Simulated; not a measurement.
# GeF: electron bands

A single layer of GeF with a hexagonal cell, 4.2 Å from its lowest to its highest nuclei, with a = 4.001 Å in the plane. The plot shows bands taken from a PBEsol calculation by the program (a plane-wave cutoff of 420 eV and 6 × 6 × 1 k-points). Dots are the computed points. Zero is the top of the valence band.

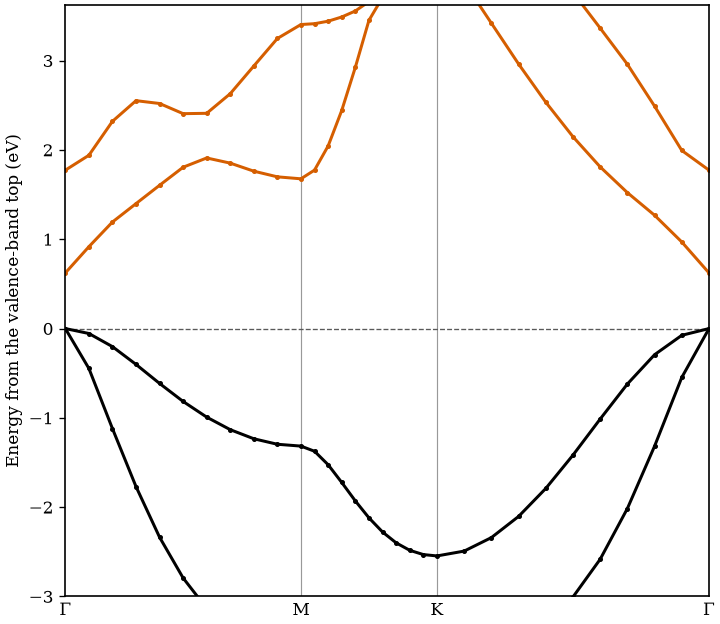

Both band edges lie at Γ on this path. The smallest gap on the path, 0.62 eV, is a vertical one to within 0.01 eV. PBEsol as a rule gives too small a gap, so the measured one is probably larger. The run leaves out spin–orbit coupling, which splits some of these bands by up to a few tenths of an eV.

The run (SCF and bands, PBEsol, GeF, 4 atoms, k-mesh 6×6×1, cutoff 420 eV) took 3.8 s on 4 threads of Arm Neoverse V2, shared host.
